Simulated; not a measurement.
# Simulated STM of H-SnSn-H chair, 2 layers, AA

Wanted: filled- and empty-state images of H-SnSn-H chair, 2 layers, AA.

Calculated with an electronic-structure code; plane-wave DFT, PBE-D4, built-in PAW, in the first sound run; inputs show where later runs differ.

## 1. Starting point

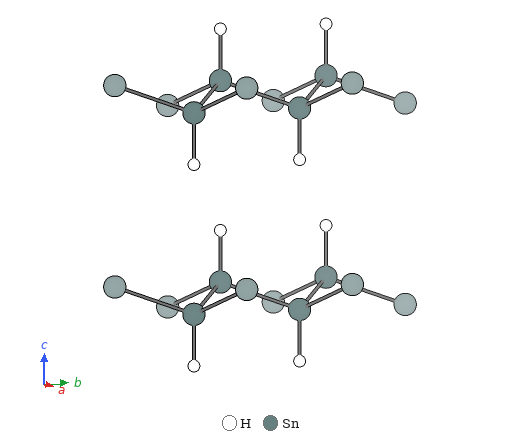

The starting structure, seen from the side, with the c axis up (hydrogen white, tin teal). 1×2×1 cells are drawn. Some periodic images of atoms are drawn too.

The cell holds 8 atoms: 4 H and 4 Sn. Cell: a = 4.587 Å, b = 4.587 Å, c = 52.953 Å, α = 90.0°, β = 90.0°, γ = 120.0°. Vacuum lies along c.

## 2. Relaxation

The starting cell is a guess, so the in-plane lattice and the atoms are relaxed first, with the slab cut off from its images along the normal.

File input.yaml:

```yaml
crystal:
  lattice:
    - [4.587, 0.0, 0.0]
    - [-2.2935, 3.9724585272, 0.0]
    - [0.0, 0.0, 52.9533333329]
  atoms:
    - { symbol: H, position: [0.6666666667, 0.3333333333, 0.3965756012] }
    - { symbol: Sn, position: [0.6666666667, 0.3333333333, 0.4286793403] }
    - { symbol: Sn, position: [0.3333333333, 0.6666666667, 0.4461790256] }
    - { symbol: H, position: [0.3333333333, 0.6666666667, 0.4782827647] }
    - { symbol: H, position: [0.6666666667, 0.3333333333, 0.5217172353] }
    - { symbol: Sn, position: [0.6666666667, 0.3333333333, 0.5538209744] }
    - { symbol: Sn, position: [0.3333333333, 0.6666666667, 0.5713206597] }
    - { symbol: H, position: [0.3333333333, 0.6666666667, 0.6034243988] }
  periodic: [true, true, false]
kpoints:
  mp_grid: { grid: [7, 7, 1] }
hamiltonian:
  xc: pbe
  dispersion: d4
scf:
  occupations: { method: fermi_dirac, width: 0.05 }
  convergence: { dr2_threshold: 1.0e-09 }
relax:
  f_tol: 0.015
  max_steps: 90
  cell: {}
output:
  write_potential: true
  write_density: true
  volumetric_format: npy
```

Launch:

```sh
$ dft run input.yaml --threads 4 --pin off --max-ram 6144MiB --backend cpu --events-out ev --progress --plain --runs-dir out
```

Numbers of over 12 decimals in the logs are rounded to 6 here.

What it wrote:

```text
Warning: relax.cell: scf.convergence.dr2_threshold = 1e-9 eV is looser than the 1.82214839676e-10 eV advised for a relaxation that steers and ends on the stress (1e-10 eV for each atom of the cell: 8, times the square of relax.cell.stress_2d_tol = 0.05 N/m over 21.0 Å (the atoms' height at the walk's start and 5 Å past either face), 2.386e-2 GPa, over a crystal's default 0.05). What an SCF threshold leaves in a stress goes as its square root, and in the free energy as the threshold itself, and one threshold admits the most on a small cell: [figures from the program's tests cut] Set scf.convergence.dr2_threshold to 1.82214839676e-10 eV or tighter. [rest of the remark cut]
Engine: dft, aarch64-unknown-linux-gnu
Pseudopotentials: kind: paw
Pseudopotential: H, paw, valence charge 1, recommended cutoff 420 eV (normal), H.paw
Pseudopotential: Sn, paw, valence charge 14, recommended cutoff 420 eV (normal), Sn.paw
Functional definition: PBE
  parameter kappa = 0.804
  parameter beta = 0.066725
  exchange = pbe_x(kappa = kappa, mu = beta*pi^2/3)
  correlation = pbe_c(beta = beta)
Crystal: 8 atoms, lattice volume = 964.898 Å³
Basis set: ecut = 420 eV, 18999 PW (Γ), exchange–correlation on 64×64×720 points (8 copies of the dense FFT grid, shifted against one another)
Bands: 38, of which v1, the nominal top of the filled ones, is band 30 counted from 1 (29 counted from 0)
Symmetry: 12 space group operations
Space group: P-3m1 (ITA 164), of the structure as read, at distance tolerance 9.9e-5 Å
k-points: 8 of 49
Non-local potential: H, projectors of the file, l = 0: 2, l = 1: 1
Non-local potential: Sn, projectors of the file, l = 0: 2, l = 1: 2, l = 2: 2, l = 3: 2
PAW form: soft (Blöchl's): semilocal exchange-correlation on the pseudo side does not see the compensation charge
PAW one-centre angular grid: H, 110 points (default); XC on 64 Gauss nodes
PAW one-centre angular grid: Sn, 590 points (default); XC on 64 Gauss nodes
Initial density: superposition of atomic densities (neutral atoms: chi_scale 0, normalization atom), corrected by the library's trained network
Initial wavefunctions: pseudopotential atomic-orbital guess
Functional: x = pbe(κ = 0.804, μ = 0.219515), c = pbe(β = 0.066725)
SCF iter   1: F=—  HF=-24159.457366 eV  |F-HF|=—  |Δ(HF+E_count)|=         —  Δρ=7.52e-4  dr2=1.05e-2  ethr=1.77e-3  ⟨swp⟩=14.9  Hψ=1882  notcnv=0
preconditioner: auto → Resta (q_TF=auto, 1.717 Å⁻¹)  ε∞=1.5  [insulator: Δε(μ)=0.733 eV  Ē_g=7.948 eV  σ=0.050 eV  W_gap=1.00  n_scr=94 (ndim 8)  ℏωp=5.3 eV  f_vac=0.773  D(μ)=0.00/eV (n_scr^D=0)  ε∞_Penn≈1.5  vacuum switching on, ρ_ref=4.6e-3 e/Å³]
SCF iter   2: F=—  HF=-24159.454813 eV  |F-HF|=—  |Δ(HF+E_count)|=   2.55e-3  Δρ=2.98e-4  dr2=2.68e-3  ethr=1.75e-5  ⟨swp⟩=3.5  Hψ=782  notcnv=0  defer=17
SCF iter   3: F=—  HF=-24159.455275 eV  |F-HF|=—  |Δ(HF+E_count)|=   4.62e-4  Δρ=1.71e-4  dr2=1.63e-3  ethr=4.47e-6  ⟨swp⟩=3.4  Hψ=597  notcnv=0  defer=17
SCF iter   4: F=—  HF=-24159.455215 eV  |F-HF|=—  |Δ(HF+E_count)|=   6.02e-5  Δρ=6.92e-5  dr2=6.75e-5  ethr=2.71e-6  ⟨swp⟩=2.4  Hψ=352  notcnv=0  defer=17
SCF iter   5: F=—  HF=-24159.455206 eV  |F-HF|=—  |Δ(HF+E_count)|=   9.51e-6  Δρ=1.88e-5  dr2=5.04e-6  ethr=1.13e-7  ⟨swp⟩=3.8  Hψ=600  notcnv=0  defer=17
SCF iter   6: F=—  HF=-24159.455274 eV  |F-HF|=—  |Δ(HF+E_count)|=   6.80e-5  Δρ=7.51e-6  dr2=5.52e-7  ethr=8.40e-9  ⟨swp⟩=2.9  Hψ=526  notcnv=0  defer=17
SCF iter   7: F=—  HF=-24159.455274 eV  |F-HF|=—  |Δ(HF+E_count)|=   7.99e-7  Δρ=7.18e-7  dr2=4.89e-9  ethr=9.20e-10  ⟨swp⟩=3.2  Hψ=495  notcnv=0  defer=17
SCF iter   8: F=-24159.455274 eV  HF=-24159.455274 eV  |F-HF|=1.94e-9  |Δ(HF+E_count)|=   3.03e-8  Δρ=2.00e-7  dr2=5.37e-10  ethr=1.67e-12  ⟨swp⟩=12.4  Hψ=2320  notcnv=0
SCF 1 converged in 8 iterations: F = -24159.455274 eV  dr2 = 5.37e-10
  greatest PAW one-centre occupation: 0.990 electrons in one spin orbital (limit 2), on the Sn atom at site 5 (counted from 0), in its partial waves of l = 2
relax step   1: F+E_penalty+E_count = -24159.45527434 eV  Δ(F+E_penalty+E_count) = +0.000e0 eV  max|allowed force component| = 5.924e-1 eV/Å  Δτ_max = 0.0000 Å  P = +0.939 N/m  Ω = 964.898 Å³  fix = [c, alpha, beta]  reactions: c +0.000 N/m  (8 SCF iters, accepted)
Crystal: 8 atoms, lattice volume = 990.127 Å³
Basis set: ecut = 420 eV, 19407 PW (Γ), exchange–correlation on 64×64×720 points (8 copies of the dense FFT grid, shifted against one another)
Initial density: handed on by an earlier stage of this run
Initial wavefunctions: those handed on with the density
iter 1 solved again at ethr=2.48e-4 eV; its pass at ethr=3.10e-3 eV (dr2=1.49e-1 eV) is discarded
SCF iter   1: F=—  HF=-24159.457226 eV  |F-HF|=—  |Δ(HF+E_count)|=         —  Δρ=4.69e-3  dr2=1.52e-1  ethr=2.48e-4  ⟨swp⟩=3.4  Hψ=2122  notcnv=0
preconditioner: auto → Resta (q_TF=auto, 1.710 Å⁻¹)  ε∞=1.4  [insulator: Δε(μ)=0.474 eV  Ē_g=7.964 eV  σ=0.050 eV  W_gap=0.98  n_scr=94 (ndim 8)  ℏωp=5.3 eV  f_vac=0.784  D(μ)=0.03/eV (n_scr^D=0)  ε∞_Penn≈1.4  vacuum switching on, ρ_ref=4.6e-3 e/Å³]
SCF iter   2: F=—  HF=-24159.431560 eV  |F-HF|=—  |Δ(HF+E_count)|=   2.57e-2  Δρ=2.29e-3  dr2=3.72e-2  ethr=2.48e-4  ⟨swp⟩=4.4  Hψ=475  notcnv=0
SCF iter   3: F=—  HF=-24159.435305 eV  |F-HF|=—  |Δ(HF+E_count)|=   3.74e-3  Δρ=1.09e-3  dr2=5.67e-2  ethr=6.20e-5  ⟨swp⟩=5.1  Hψ=788  notcnv=0
SCF iter   4: F=—  HF=-24159.425133 eV  |F-HF|=—  |Δ(HF+E_count)|=   1.02e-2  Δρ=1.22e-4  dr2=1.89e-4  ethr=6.20e-5  ⟨swp⟩=4.4  Hψ=583  notcnv=0  defer=2
SCF iter   5: F=—  HF=-24159.425143 eV  |F-HF|=—  |Δ(HF+E_count)|=   1.03e-5  Δρ=4.42e-5  dr2=1.84e-5  ethr=3.15e-7  ⟨swp⟩=3.4  Hψ=671  notcnv=0  defer=2
SCF iter   6: F=—  HF=-24159.425090 eV  |F-HF|=—  |Δ(HF+E_count)|=   5.33e-5  Δρ=9.28e-6  dr2=6.86e-7  ethr=3.07e-8  ⟨swp⟩=3.2  Hψ=587  notcnv=0  defer=2
SCF iter   7: F=—  HF=-24159.425154 eV  |F-HF|=—  |Δ(HF+E_count)|=   6.46e-5  Δρ=2.41e-6  dr2=4.70e-8  ethr=1.14e-9  ⟨swp⟩=2.2  Hψ=568  notcnv=0  defer=2
SCF iter   8: F=—  HF=-24159.425154 eV  |F-HF|=—  |Δ(HF+E_count)|=   5.80e-8  Δρ=3.93e-7  dr2=2.03e-9  ethr=7.83e-11  ⟨swp⟩=3.1  Hψ=632  notcnv=0  defer=2
SCF iter   9: F=-24159.425154 eV  HF=-24159.425154 eV  |F-HF|=4.37e-11  |Δ(HF+E_count)|=   1.50e-9  Δρ=1.25e-7  dr2=1.36e-10  ethr=1.67e-12  ⟨swp⟩=12.1  Hψ=2153  notcnv=0
SCF 2 converged in 9 iterations: F = -24159.425154 eV  dr2 = 1.36e-10
[...]
relax step   6: F+E_penalty+E_count = -24159.58649662 eV  Δ(F+E_penalty+E_count) = -3.363e-2 eV  max|allowed force component| = 5.217e-2 eV/Å  Δτ_max = 0.1951 Å  P = -0.322 N/m  Ω = 1006.232 Å³  energy of the carried Pulay correction = -3.185e-3 eV  fix = [c, alpha, beta]  reactions: c -0.000 N/m  (9 SCF iters, accepted)
relax step   7: F+E_penalty+E_count = -24159.62470282 eV  Δ(F+E_penalty+E_count) = -3.821e-2 eV  max|allowed force component| = 6.816e-2 eV/Å  Δτ_max = 0.1950 Å  P = -0.380 N/m  Ω = 1008.763 Å³  energy of the carried Pulay correction = -3.376e-3 eV  fix = [c, alpha, beta]  reactions: c -0.000 N/m  (9 SCF iters, accepted)
relax step   8: F+E_penalty+E_count = -24159.65468565 eV  Δ(F+E_penalty+E_count) = -2.998e-2 eV  max|allowed force component| = 6.484e-2 eV/Å  Δτ_max = 0.1950 Å  P = -0.362 N/m  Ω = 1010.840 Å³  energy of the carried Pulay correction = -3.532e-3 eV  fix = [c, alpha, beta]  reactions: c -0.000 N/m  (10 SCF iters, accepted)
relax step   9: F+E_penalty+E_count = -24159.64985321 eV  Δ(F+E_penalty+E_count) = +4.832e-3 eV  max|allowed force component| = 6.387e-2 eV/Å  Δτ_max = 0.1502 Å  P = +0.090 N/m  Ω = 1004.566 Å³  energy of the carried Pulay correction = -3.059e-3 eV  fix = [c, alpha, beta]  (10 SCF iters, rejected (line search))
relax step  10: F+E_penalty+E_count = -24159.65905674 eV  Δ(F+E_penalty+E_count) = -4.371e-3 eV  max|allowed force component| = 1.131e-2 eV/Å  Δτ_max = 0.0383 Å  P = +0.050 N/m  Ω = 1003.481 Å³  energy of the carried Pulay correction = -2.977e-3 eV  fix = [c, alpha, beta]  reactions: c +0.000 N/m  (9 SCF iters, accepted)
relax step  11: F+E_penalty+E_count = -24159.65930595 eV  Δ(F+E_penalty+E_count) = -2.492e-4 eV  max|allowed force component| = 6.236e-3 eV/Å  Δτ_max = 0.0250 Å  P = +0.001 N/m  Ω = 1004.982 Å³  energy of the carried Pulay correction = -3.091e-3 eV  fix = [c, alpha, beta]  reactions: c +0.000 N/m  (9 SCF iters, accepted)
Initial wavefunctions: pseudopotential atomic-orbital guess (no wavefunctions were taken with the density)
iter 1 solved again at ethr=1.05e-7 eV; its pass at ethr=3.10e-3 eV (dr2=6.28e-5 eV) is discarded
SCF iter   1: F=—  HF=-24159.660148 eV  |F-HF|=—  |Δ(HF+E_count)|=         —  Δρ=5.69e-5  dr2=1.93e-6  ethr=1.05e-7  ⟨swp⟩=6.5  Hψ=3237  notcnv=0
preconditioner: auto → LDOS  [insulator: Δε(μ)=0.289 eV  Ē_g=7.911 eV  σ=0.050 eV  W_gap=0.89  n_scr=106 (ndim 8)  ℏωp=5.2 eV  f_vac=0.801  D(μ)=0.12/eV (n_scr^D=2)  ε∞_Penn≈1.4  β→1.0]
SCF iter   2: F=—  HF=-24159.662641 eV  |F-HF|=—  |Δ(HF+E_count)|=   2.49e-3  Δρ=6.33e-6  dr2=5.39e-7  ethr=3.21e-9  ⟨swp⟩=3.5  Hψ=713  notcnv=0
SCF iter   3: F=—  HF=-24159.662634 eV  |F-HF|=—  |Δ(HF+E_count)|=   6.71e-6  Δρ=3.76e-6  dr2=4.35e-7  ethr=8.99e-10  ⟨swp⟩=2.8  Hψ=586  notcnv=0
SCF iter   4: F=—  HF=-24159.662640 eV  |F-HF|=—  |Δ(HF+E_count)|=   5.94e-6  Δρ=1.94e-6  dr2=9.69e-8  ethr=7.25e-10  ⟨swp⟩=3.2  Hψ=609  notcnv=0
SCF iter   5: F=—  HF=-24159.662641 eV  |F-HF|=—  |Δ(HF+E_count)|=   4.26e-7  Δρ=5.98e-7  dr2=7.05e-9  ethr=1.62e-10  ⟨swp⟩=3.0  Hψ=585  notcnv=0
SCF iter   6: F=-24159.662641 eV  HF=-24159.662641 eV  |F-HF|=1.42e-8  |Δ(HF+E_count)|=   1.45e-7  Δρ=1.64e-7  dr2=5.94e-10  ethr=1.67e-12  ⟨swp⟩=15.6  Hψ=2642  notcnv=0
SCF 12 converged in 6 iterations: F = -24159.662641 eV  dr2 = 5.94e-10
relax step  12: F+E_penalty+E_count = -24159.66264081 eV  Δ(F+E_penalty+E_count) = -3.335e-3 eV  max|allowed force component| = 6.733e-3 eV/Å  Δτ_max = 0.0000 Å  P = +0.011 N/m  Ω = 1004.982 Å³  fix = [c, alpha, beta]  reactions: c +0.000 N/m  stress off target by 1.12e-2 N/m on what of the cell is left free  SCF on the basis re-selected at this cell (its energy is not comparable with the rows above)  (6 SCF iters)
basis re-selected at this cell: Δ(F+E_penalty+E_count) = -3.335e-3 eV, ΔP = +0.011 N/m vs the last step (what re-selecting the basis moved, of the pressure what is left beyond the Pulay correction that the steps carried, after the strain that the cell walked since its last selection, with what the two solves' SCF thresholds leave and, on support functions, any second-order correction that the steps lacked; it is no m [...]
WARN: The output density's exchange-correlation potential varies sharply where the density is thin. Do not read a vacuum level from v_tot or v_xc, or from such a field of the output density. On a cell that repeats whose density bears no net charge and no dipole along the vacuum's axis use v_es (v_loc + v_h of the components); under efield.dipole_correction with no amplitude use v_es + v_field, which holds any externa [...]
SCF converged after 6 iterations
Free energy (F): -24159.662641 eV
Harris-Foulkes:  -24159.662641 eV  (|F-HF|=1.42e-8)
Internal energy: -24159.661374 eV  (E = F + TS)
E sigma→0 (E₀):  -24159.662008 eV
Entropy (-TS):   -0.001267 eV (-0.158 meV/atom)
Fermi energy:    -4.776222 eV
--- Per-component energies (eV) ---
  E_band       = -1216.495166
  E_kinetic    = 799.953283
  E_local      = -182658.077405  (includes V_loc(G=0)·N_el)
  E_nonlocal   = -121.073804
  E_hartree    = 91313.740686
  E_xc         = -1560.374408
  E_vxc        = -423.838230  (∫ρ·V_xc dr)
  E_paw        = -16557.914052  (= ΣΔE_a)
  E_vpaw       = -1440.936431  (= ΣTr[D̂ρ^β])
  E_aug_tail   = -0.004543  (compensation charges beyond the density's cutoff)
  E_ewald      = 84625.111849
  E_disp       = -1.022980  (pairwise vdW)
  E_smearing   = -0.001267  (= −TS)
  E_closure    = -0.000000  (closes the sum)
  Σ components = -24159.662641   (vs F -24159.662641, Δ=0.00e0)
--- Forces (eV/Å), atoms counted from 1 ---
  atom   1  H      0.00000000     0.00000000     0.00317207
  atom   2  Sn     0.00000000     0.00000000    -0.00219211
  atom   3  Sn    -0.00000000    -0.00000000     0.00171118
  atom   4  H      0.00000000    -0.00000000    -0.00673288
  atom   5  H     -0.00000000     0.00000000     0.00673288
  atom   6  Sn     0.00000000     0.00000000    -0.00171118
  atom   7  Sn    -0.00000000    -0.00000000     0.00219211
  atom   8  H      0.00000000    -0.00000000    -0.00317207
  max |Σ_I F_I| component: 5.42e-20 eV/Å
--- 2D stress c σ (N/m, compression-positive) ---
        0.011222       0.000000       0.000000
        0.000000       0.011222      -0.000000
        0.000000      -0.000000       0.000000
  P = ½ c Tr σ = 0.0112 N/m
--- Band table (eV; the first three rows and the last of 8) ---
  k-point 0: bands = [... 26 lower, -5.0748, -5.0748, -4.9409, -4.9409, -4.6521, -4.0395, -1.9582, -1.6072, ... 4 higher]
  k-point 1: bands = [... 26 lower, -6.4663, -6.0278, -5.3981, -5.2580, -3.3147, -3.1609, -1.9565, -1.6051, ... 4 higher]
  k-point 2: bands = [... 26 lower, -7.1201, -6.8326, -5.9297, -5.7836, -3.3180, -3.0849, -1.8618, -1.0487, ... 4 higher]
  k-point 7: bands = [... 26 lower, -7.4797, -7.2379, -7.1839, -7.0819, -1.6686, -1.5278, -1.4990, -0.7898, ... 4 higher]
  the weakly bound empty levels are not read free of the cell's end (no_gap_told)
--- Relaxed structure (11 steps of the walk, 9 accepted, 1 SCFs on fresh bases) ---
  F+E_penalty+E_count = -24159.66264081 eV   max|allowed force component| = 6.733e-3 eV/Å   (the final SCF, on the basis selected at the relaxed cell)
  cell:  # Å, volume = 1004.9823 Å³
    - [4.681308, 0, 0]
    - [-2.340654, 4.054132, 0]
    - [0, 0, 52.9533333329]
  atoms:
    - { symbol: H, position: [0.666667, 0.333333, 0.414363] }
    - { symbol: Sn, position: [0.666667, 0.333333, 0.447188] }
    - { symbol: Sn, position: [0.333333, 0.666667, 0.462701] }
    - { symbol: H, position: [0.333333, 0.666667, 0.495481] }
    - { symbol: H, position: [0.666667, 0.333333, 0.504519] }
    - { symbol: Sn, position: [0.666667, 0.333333, 0.537299] }
    - { symbol: Sn, position: [0.333333, 0.666667, 0.552812] }
    - { symbol: H, position: [0.333333, 0.666667, 0.585637] }
```

It took 95 s on 4 threads of Arm Neoverse V1, shared host; peak memory 1.5 GiB.

Relaxation path:

```tsv
step	energy less that of the first step (eV)	largest force component (eV/Å)	volume (Å³)
1	0.0000	0.5924	964.90
2	0.0301	0.6784	990.13
3	-0.0594	0.0856	983.94
4	-0.0752	0.0804	993.44
5	-0.0976	0.0248	1000.84
6	-0.1312	0.0522	1006.23
7	-0.1694	0.0682	1008.76
8	-0.1994	0.0648	1010.84
9	-0.1946	0.0639	1004.57
10	-0.2038	0.0113	1003.48
11	-0.2040	0.0062	1004.98
12*	-0.2074	0.0067	1004.98
```

Relaxation steps marked * repeat the geometry before them on a plane-wave basis chosen anew for their cell, so energy and pressure can jump there. Relaxation steps 2, 9 were tried and not accepted.

The run keeps the 12 symmetry operations that it works with, so distortions that break them were not tested.

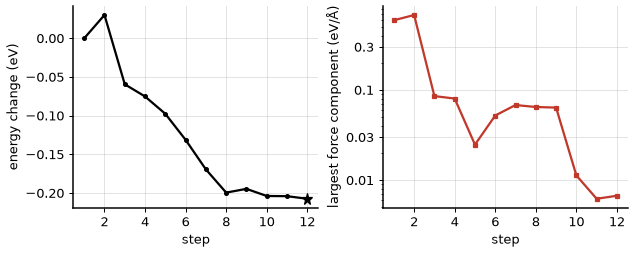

Energy and largest force along the relaxation. Stars mark steps on a basis chosen anew.

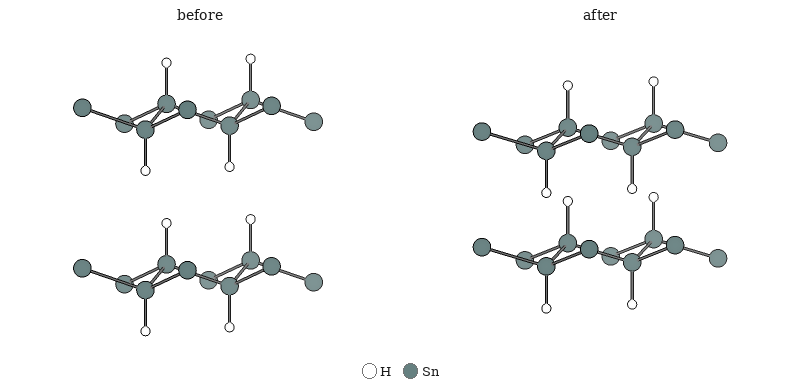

Before and after, at one scale.

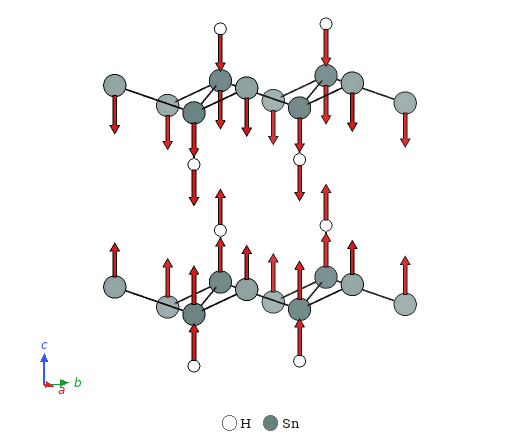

Displacements in the relaxation, exaggerated, measured against the changing cell; the longest in the cell stands for 0.98 Å. 1×2×1 cells are drawn. Some periodic images of atoms are drawn too.

```tsv
cell as run	before	after	change
a (Å)	4.587	4.681	+2.1 %
b (Å)	4.587	4.681	+2.1 %
```

The atoms that moved most (Å, along periodic axes as changes of fractional coordinates times the final cell, across vacuum about the mean position):

```tsv
atom	dx	dy	dz	length
Sn7	0.000	0.000	-0.980	0.980
Sn2	0.000	0.000	0.980	0.980
H1	0.000	0.000	0.942	0.942
H8	0.000	0.000	-0.942	0.942
H5	0.000	0.000	-0.911	0.911
H4	0.000	0.000	0.911	0.911
Sn6	0.000	0.000	-0.875	0.875
Sn3	0.000	0.000	0.875	0.875
```

This step gave:

- energy at zero smearing: -24159.6620 eV

The lattice constant a goes from 4.587 to 4.681 Å.

(Continued in part 2 of 3.)

[Logs are printed without paths, hosts, clocks, repeated set-up lines and the standing remarks that a program may print on its own settings, such as how far it seeks lower states.]

[Hosts, paths, dates, database ids (printed as entryN), source tags and the programs' standing remarks are cut or masked in the printed files.]
